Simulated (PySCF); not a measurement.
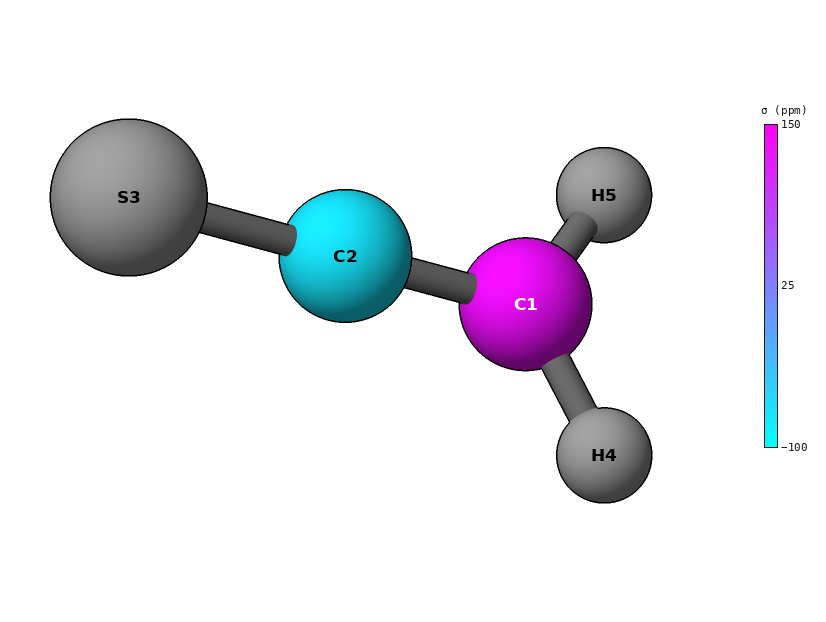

Atoms are coloured by their isotropic NMR shieldings (C only, the others grey). The computed structure is the end point of a GFN2-xTB optimisation. No frequency run is at hand to confirm it as a minimum. Level of theory: GIAO PBE0/pcSseg-1 NMR shielding, non-relativistic, gas phase (PySCF 2.14.0).

Give the isotropic NMR shieldings of the C atoms atom by atom.

| atom | σ (ppm) |
| --- | --- |
| C1 | 136.0 |
| C2 | −76.5 |

Timing: the PBE0/pcSseg-1 NMR shielding run behind this (5 atoms in its input) took 2.8 s on one thread (processor not recorded).
